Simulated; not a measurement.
# Metal on semiconductor: SiC/MoS2/TaC, part 3 of 6

Is SiC/MoS2/TaC a contact for electrons or for holes? The semiconductor is SiC zinc blende(111), undoped, with its far face capped by hydrogen, and the metal is TaC rock salt(111), with MoS2 3R layers between them (two layers in the relaxed core). After relaxation the nearest pair at the metal is C–S at 2.93 Å, at a slant, too long for a bond. The common net has a side of 3.097 Å, which strains the semiconductor by +0.0 %, the layer between by -2.3 % and the metal by -2.2 %, against typed lattice constants near PBE's. The first steps treat the bulk crystals alone.

PBE+D3(BJ) DFT, plane waves, PAW files (the session's first sound run).

So far: Set-up; The strained electrode, electrode SiC zinc blende(111); Layer spacing of the electrode, electrode TaC rock salt(111).

## Step 4: Relaxing the interfaces

System of this step: SiC/MoS2/TaC. The cell holds 18 atoms: 6 C, 3 Si, 4 S, 2 Mo, 2 Ta and 1 H. Its edges and angles: a = 3.097 Å, b = 3.097 Å, c = 41.997 Å, α = 90.0°, β = 90.0°, γ = 120.0°. Vacuum lies along c.

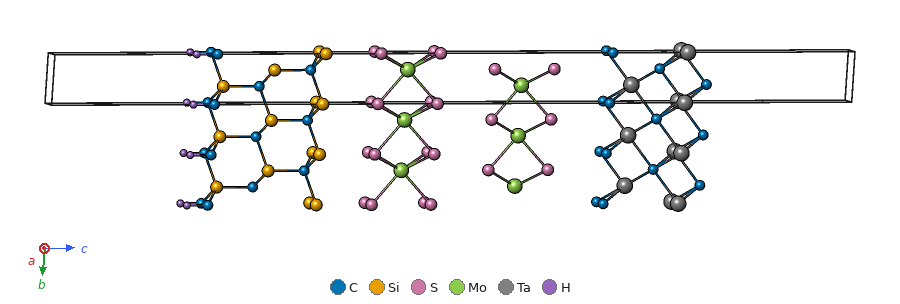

The cell of this step (carbon blue, silicon orange, sulfur pink, molybdenum green, tantalum grey, hydrogen purple). Bonds to atoms that aren't drawn are left out. 1×3×1 cells are drawn. Some periodic images of atoms are drawn too.

The bonds at the contact set its dipole, and with it the barrier heights, so the interface is relaxed first in a short slab. The dipole correction removes the field between the unlike outer faces.

Input file input.yaml:

```yaml
crystal:
  lattice:
    - [3.097, 0.0, 0.0]
    - [-1.5485, 2.6820806755, 0.0]
    - [0.0, 0.0, 41.9973178829]
  atoms:
    - { symbol: C, position: [0.0, 0.0, 0.190488355] }
    - { symbol: Si, position: [0.33333333, 0.66666667, 0.2055420971] }
    - { symbol: C, position: [0.33333333, 0.66666667, 0.2507033234] }
    - { symbol: Si, position: [0.66666667, 0.33333333, 0.2657570655] }
    - { symbol: C, position: [0.66666667, 0.33333333, 0.3109182917] }
    - { symbol: Si, position: [0.0, 0.0, 0.3259720338] }
    - { symbol: S, position: [0.0, 0.0, 0.3950240625] }
    - { symbol: Mo, position: [0.66666667, 0.33333333, 0.4321692917] }
    - { symbol: S, position: [0.0, 0.0, 0.469314521] }
    - { symbol: S, position: [0.66666667, 0.33333333, 0.5410651347] }
    - { symbol: Mo, position: [0.33333333, 0.66666667, 0.578210364] }
    - { symbol: S, position: [0.66666667, 0.33333333, 0.6153555932] }
    - { symbol: C, position: [0.0, 0.0, 0.6844076219] }
    - { symbol: Ta, position: [0.33333333, 0.66666667, 0.7156836277] }
    - { symbol: C, position: [0.66666667, 0.33333333, 0.7469596334] }
    - { symbol: Ta, position: [0.0, 0.0, 0.7782356392] }
    - { symbol: C, position: [0.33333333, 0.66666667, 0.809511645] }
    - { symbol: H, position: [0.0, 0.0, 0.1642962062] }
kpoints:
  mp_grid: { grid: [8, 8, 1] }
scf:
  occupations: { method: fermi_dirac, width: 0.1 }
  max_iter: 150
hamiltonian:
  xc: pbe
  dispersion: d3bj
efield:
  axis: 3
  dipole_correction: true
relax:
  f_tol: 0.04
  max_steps: 60
output:
  forces: true
```

Launch:

```bash
dft run input.yaml --threads 4 --pin off --max-ram 16384MiB --backend cpu --events-out ev --progress --plain --runs-dir out
```

Numbers of over 12 decimals in the logs are rounded to 6 here.

The log of the run:

```text
[...]
Crystal: 18 atoms, lattice volume = 348.847 Å³
Basis set: ecut = 420 eV, 6777 PW (Γ), exchange–correlation on 48×48×576 points (8 copies of the dense FFT grid, shifted against one another)
Bands: 76, of which v1, the nominal top of the filled ones, is band 58 counted from 1 (57 counted from 0)
Symmetry: 6 space group operations
[...]
k-points: 10 of 64 (time reversal used)
[...]
SCF iter   1: F=—  HF=-36820.535624 eV  |F-HF|=—  |Δ(HF+E_count)|=         —  Δρ=1.16e-2  dr2=3.41e1  ethr=1.77e-3  p=-0.242 e·Å  D=-1.25e-1 V/Å  ΔV_dip=5.27 eV  dr2_dipole=3.93e1  V_vac-E_F(+/−)=6.84/1.57 eV  ⟨swp⟩=8.5  Hψ=4055  notcnv=0  defer=2
efield: sawtooth ramp at fractional position 0.9369 (placed from the atoms, in the widest stretch of the axis that holds none; the zero of the levels goes with the place), width 0.1000; the density the first Hamiltonian is built on has a dipole p = -0.242 e·Å; the dipole correction subtracts the counter field D = -1.25e-1 V/Å, which shifts the + side's vacuum level by +5.27 eV against the − side's; the planar-averaged density in the ramp window peaks in size at 3.2e-4 e/Å³
[...]
SCF iter   2: F=—  HF=-36820.469730 eV  |F-HF|=—  |Δ(HF+E_count)|=   6.59e-2  Δρ=1.06e-2  dr2=2.92e1  ethr=1.77e-3  p=-0.109 e·Å  D=-5.67e-2 V/Å  ΔV_dip=2.38 eV  dr2_dipole=3.12e1  V_vac-E_F(+/−)=6.57/4.19 eV  ⟨swp⟩=3.2  Hψ=1291  notcnv=0  defer=13
[...]
SCF iter  11: F=-36820.206019 eV  HF=-36820.206054 eV  |F-HF|=3.53e-5  |Δ(HF+E_count)|=   6.12e-6  Δρ=4.10e-5  dr2=3.59e-5  ethr=3.48e-8  p=-0.181 e·Å  D=-9.40e-2 V/Å  ΔV_dip=3.95 eV  dr2_dipole=2.35e-6  V_vac-E_F(+/−)=6.72/2.77 eV  ⟨swp⟩=4.0  Hψ=2952  notcnv=0
SCF 1 converged in 11 iterations: F = -36820.206019 eV  dr2 = 3.59e-5
[...]
relax step   1: F+E_penalty+E_count = -36820.20601852 eV  Δ(F+E_penalty+E_count) = +0.000e0 eV  max|allowed force component| = 2.892e0 eV/Å  Δτ_max = 0.0000 Å  (11 SCF iters, dr2 threshold 4.00e-5 eV, accepted)
[...]
SCF iter   1: F=—  HF=-36821.485777 eV  |F-HF|=—  |Δ(HF+E_count)|=         —  Δρ=2.08e-2  dr2=5.72e1  ethr=3.10e-3  p=-0.181 e·Å  D=-9.40e-2 V/Å  ΔV_dip=3.95 eV  dr2_dipole=5.15e1  V_vac-E_F(+/−)=6.95/3.00 eV  ⟨swp⟩=4.9  Hψ=1862  notcnv=0  defer=28
efield: sawtooth ramp at fractional position 0.9369 (handed on by an earlier solve), width 0.1000; the density the first Hamiltonian is built on has a dipole p = -0.181 e·Å; the dipole correction subtracts the counter field D = -9.40e-2 V/Å, which shifts the + side's vacuum level by +3.95 eV against the − side's; the planar-averaged density in the ramp window peaks in size at 6.1e-6 e/Å³
[...]
SCF iter   2: F=—  HF=-36821.215247 eV  |F-HF|=—  |Δ(HF+E_count)|=   2.71e-1  Δρ=1.04e-2  dr2=2.66e1  ethr=3.10e-3  p=-0.271 e·Å  D=-1.41e-1 V/Å  ΔV_dip=5.91 eV  dr2_dipole=2.49e1  V_vac-E_F(+/−)=7.02/1.11 eV  ⟨swp⟩=2.6  Hψ=1376  notcnv=0  defer=29
[...]
SCF iter   9: F=-36820.998057 eV  HF=-36820.998125 eV  |F-HF|=6.84e-5  |Δ(HF+E_count)|=   1.97e-5  Δρ=3.63e-5  dr2=5.40e-5  ethr=8.70e-8  p=-0.203 e·Å  D=-1.05e-1 V/Å  ΔV_dip=4.43 eV  dr2_dipole=1.79e-5  V_vac-E_F(+/−)=6.91/2.48 eV  ⟨swp⟩=4.0  Hψ=2910  notcnv=0
SCF 2 converged in 9 iterations: F = -36820.998057 eV  dr2 = 5.40e-5
relax step   2: F+E_penalty+E_count = -36820.99805660 eV  Δ(F+E_penalty+E_count) = -7.920e-1 eV  max|allowed force component| = 5.080e-1 eV/Å  Δτ_max = 0.1943 Å  (9 SCF iters, dr2 threshold 1.00e-4 eV, accepted)
SCF iter   1: F=—  HF=-36821.485049 eV  |F-HF|=—  |Δ(HF+E_count)|=         —  Δρ=1.97e-2  dr2=1.29e1  ethr=3.10e-3  p=-0.203 e·Å  D=-1.05e-1 V/Å  ΔV_dip=4.43 eV  dr2_dipole=9.05e0  V_vac-E_F(+/−)=6.86/2.43 eV  ⟨swp⟩=5.8  Hψ=2519  notcnv=0  defer=13
[...]
SCF iter  10: F=-36821.195294 eV  HF=-36821.195305 eV  |F-HF|=1.16e-5  |Δ(HF+E_count)|=   1.86e-7  Δρ=2.73e-5  dr2=8.15e-6  ethr=1.40e-8  p=-0.216 e·Å  D=-1.12e-1 V/Å  ΔV_dip=4.71 eV  dr2_dipole=5.38e-6  V_vac-E_F(+/−)=6.93/2.22 eV  ⟨swp⟩=5.0  Hψ=2619  notcnv=0
SCF 3 converged in 10 iterations: F = -36821.195294 eV  dr2 = 8.15e-6
relax step   3: F+E_penalty+E_count = -36821.19529391 eV  Δ(F+E_penalty+E_count) = -1.972e-1 eV  max|allowed force component| = 6.919e-1 eV/Å  Δτ_max = 0.1912 Å  (10 SCF iters, dr2 threshold 1.61e-5 eV, accepted)
[...]
relax step   4: F+E_penalty+E_count = -36821.32418740 eV  Δ(F+E_penalty+E_count) = -1.289e-1 eV  max|allowed force component| = 3.735e-1 eV/Å  Δτ_max = 0.1948 Å  (8 SCF iters, dr2 threshold 2.99e-5 eV, accepted)
[...]
relax step   5: F+E_penalty+E_count = -36821.36554647 eV  Δ(F+E_penalty+E_count) = -4.136e-2 eV  max|allowed force component| = 1.818e-1 eV/Å  Δτ_max = 0.1948 Å  (8 SCF iters, dr2 threshold 4.06e-5 eV, accepted)
[...]
relax step   6: F+E_penalty+E_count = -36821.40606385 eV  Δ(F+E_penalty+E_count) = -4.052e-2 eV  max|allowed force component| = 7.889e-2 eV/Å  Δτ_max = 0.1910 Å  (10 SCF iters, dr2 threshold 7.82e-6 eV, accepted)
[...]
relax step   7: F+E_penalty+E_count = -36821.42781313 eV  Δ(F+E_penalty+E_count) = -2.175e-2 eV  max|allowed force component| = 7.791e-2 eV/Å  Δτ_max = 0.1919 Å  (11 SCF iters, accepted)
[...]
relax step   8: F+E_penalty+E_count = -36821.43158605 eV  Δ(F+E_penalty+E_count) = -3.773e-3 eV  max|allowed force component| = 6.354e-2 eV/Å  Δτ_max = 0.1439 Å  (10 SCF iters, accepted)
[...]
relax step   9: F+E_penalty+E_count = -36821.43272057 eV  Δ(F+E_penalty+E_count) = -1.135e-3 eV  max|allowed force component| = 1.691e-2 eV/Å  Δτ_max = 0.0535 Å  (7 SCF iters, dr2 threshold 2.69e-6 eV, accepted)
[...]
SCF iter   4: F=-36821.432721 eV  HF=-36821.432721 eV  |F-HF|=1.74e-9  |Δ(HF+E_count)|=   8.53e-9  Δρ=1.45e-6  dr2=1.54e-8  ethr=8.70e-11  p=-0.225 e·Å  D=-1.17e-1 V/Å  ΔV_dip=4.91 eV  dr2_dipole=4.61e-10  V_vac-E_F(+/−)=6.93/2.02 eV  ⟨swp⟩=3.9  Hψ=2924  notcnv=0
SCF 10 converged in 4 iterations: F = -36821.432721 eV  dr2 = 1.54e-8
relax step  10: F+E_penalty+E_count = -36821.43272140 eV  Δ(F+E_penalty+E_count) = -8.210e-7 eV  max|allowed force component| = 1.694e-2 eV/Å  Δτ_max = 0.0000 Å  (4 SCF iters, accepted)
SCF converged after 4 iterations
Free energy (F): -36821.432721 eV
[...]
Internal energy: -36821.226597 eV  (E = F + TS)
E sigma→0 (E₀):  -36821.329659 eV
Entropy (-TS):   -0.206124 eV (-11.451 meV/atom)
Fermi energy:    6.473369 eV
Dipole field:    D = -0.116837 V/Å  (p = -0.225245 e·Å, saw-weighted, corrected)
Work function:   Φ+ = 6.9304 eV   Φ− = 2.0236 eV
Levels:          The Fermi level and band energies are counted from a zero that moves with the ramp; work functions are not
[...]
--- Forces (eV/Å), atoms counted from 1 ---
  atom   1  C     -0.00000000    -0.00000000     0.00048063
  atom   2  Si     0.00000000     0.00000000     0.00096981
  atom   3  C      0.00000000    -0.00000000     0.00013653
  atom   4  Si     0.00000000     0.00000000    -0.00547160
  atom   5  C      0.00000000    -0.00000000     0.01432926
  atom   6  Si    -0.00000000     0.00000000    -0.01125084
  atom   7  S     -0.00000000    -0.00000000    -0.00733011
  atom   8  Mo     0.00000000    -0.00000000    -0.00237189
  atom   9  S      0.00000000    -0.00000000     0.01695452
  atom  10  S      0.00000000    -0.00000000    -0.00930301
  atom  11  Mo     0.00000000    -0.00000000     0.01222871
  atom  12  S      0.00000000    -0.00000000    -0.00909813
  atom  13  C      0.00000000     0.00000000     0.00321653
  atom  14  Ta     0.00000000     0.00000000    -0.01169768
  atom  15  C      0.00000000    -0.00000000     0.00527335
  atom  16  Ta     0.00000000    -0.00000000    -0.00083550
  atom  17  C      0.00000000    -0.00000000     0.00472505
  atom  18  H      0.00000000     0.00000000    -0.00078146
  max |Σ_I F_I| component: 1.74e-4 eV/Å
--- Relaxed structure (10 steps of the walk, 10 accepted, 0 SCFs on fresh bases) ---
  F+E_penalty+E_count = -36821.43272140 eV   max|allowed force component| = 1.694e-2 eV/Å
  atoms:
    - { symbol: C, position: [-1.804683506714643e-17, 1.439177995267413e-17, 0.206979] }
    - { symbol: Si, position: [0.333333, 0.666667, 0.221033] }
    - { symbol: C, position: [0.333333, 0.666667, 0.266038] }
    - { symbol: Si, position: [0.666667, 0.333333, 0.280430] }
    - { symbol: C, position: [0.666667, 0.333333, 0.325923] }
    - { symbol: Si, position: [-1.8046835067146437e-17, 1.4391779952674103e-17, 0.339511] }
    - { symbol: S, position: [-1.8046835067146474e-17, 1.4391779952674045e-17, 0.392463] }
    - { symbol: Mo, position: [0.666667, 0.333333, 0.431718] }
    - { symbol: S, position: [-1.8046835067146474e-17, 1.4391779952674045e-17, 0.469642] }
    - { symbol: S, position: [0.666667, 0.333333, 0.538046] }
    - { symbol: Mo, position: [0.333333, 0.666667, 0.575694] }
    - { symbol: S, position: [0.666667, 0.333333, 0.613646] }
    - { symbol: C, position: [-1.8046835067147435e-17, 1.4391779952672143e-17, 0.669059] }
    - { symbol: Ta, position: [0.333333, 0.666667, 0.695323] }
    - { symbol: C, position: [0.666667, 0.333333, 0.727430] }
    - { symbol: Ta, position: [-1.8046835067145528e-17, 1.4391779952675616e-17, 0.760161] }
    - { symbol: C, position: [0.333333, 0.666667, 0.785861] }
    - { symbol: H, position: [-1.804683506714643e-17, 1.4391779952674134e-17, 0.180659] }
```

Run time: 59 s. Hardware: 4 threads of Arm Neoverse V2, shared host; peak memory 1 GiB.

This run has no spin polarisation although its electron count is odd.

Step by step:

```
step  energy less that of the first step (eV)  largest force component (eV/Å)
   1                                   0.0000                          2.8919
   2                                  -0.7920                          0.5080
   3                                  -0.9893                          0.6919
   4                                  -1.1182                          0.3735
   5                                  -1.1595                          0.1818
   6                                  -1.2000                          0.0789
   7                                  -1.2218                          0.0779
   8                                  -1.2256                          0.0635
   9                                  -1.2267                          0.0169
  10                                  -1.2267                          0.0169
```

Forces are held to the 6 operations that the run works with; a distortion that breaks them can't arise in this run.

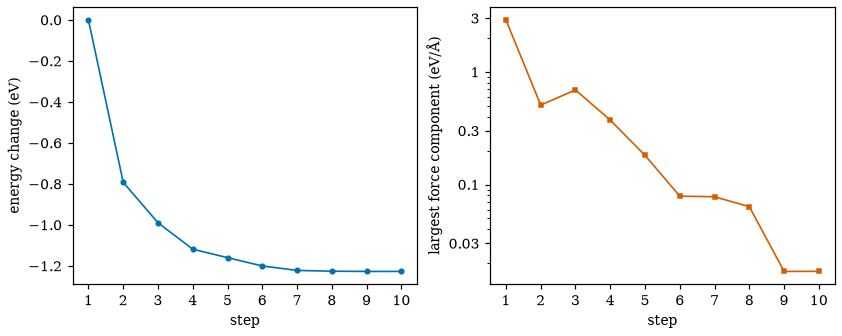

Energy and largest force along the relaxation.

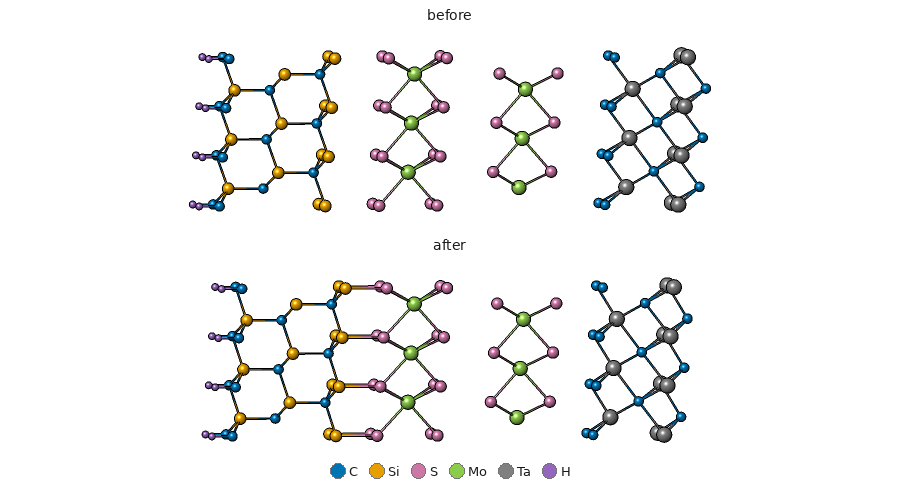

Before and after, at one scale. Bonds to atoms that aren't drawn are left out.

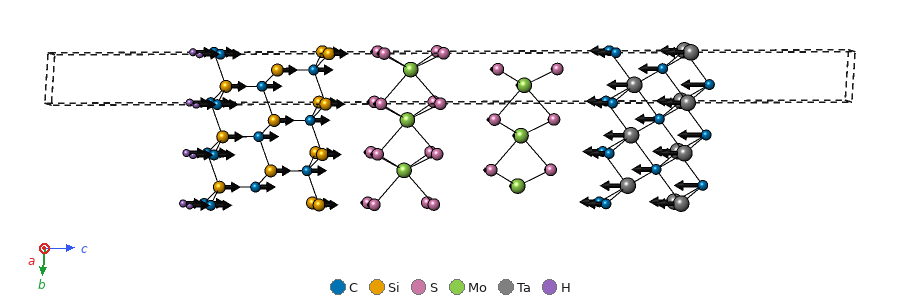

Displacements in the relaxation, exaggerated; the longest in the cell stands for 0.99 Å. Bonds to atoms that aren't drawn are left out. 1×3×1 cells are drawn. Some periodic images of atoms are drawn too.

The atoms that moved most (Å):

```
atom     dx     dy      dz  length
 C17  0.000  0.000  -0.993   0.993
Ta14  0.000  0.000  -0.855   0.855
 C15  0.000  0.000  -0.820   0.820
Ta16  0.000  0.000  -0.759   0.759
  C1  0.000  0.000   0.693   0.693
 H18  0.000  0.000   0.687   0.687
 Si2  0.000  0.000   0.651   0.651
 C13  0.000  0.000  -0.645   0.645
```

This step gave:

```yaml
free_energy: -36821.4327 eV
fermi_energy: 6.473 eV
work_function_upper_face: 6.930 eV
work_function_lower_face: 2.024 eV
dipole_moment: -0.2252 e·Å
dipole_field: -0.1168 V/Å
```

The largest force component on a free atom ends at 0.017 eV/Å. The work functions of the outer faces are 2.02 and 6.93 eV.

(Part 3 of 6 ends here.)

[Logs are printed without paths, hosts, clocks, repeated set-up lines and the standing remarks that a program may print on its own settings, such as how far it seeks lower states.]

[Hosts, paths, dates, database ids (printed as entryN), source tags and the programs' standing remarks are cut or masked in the printed files.]
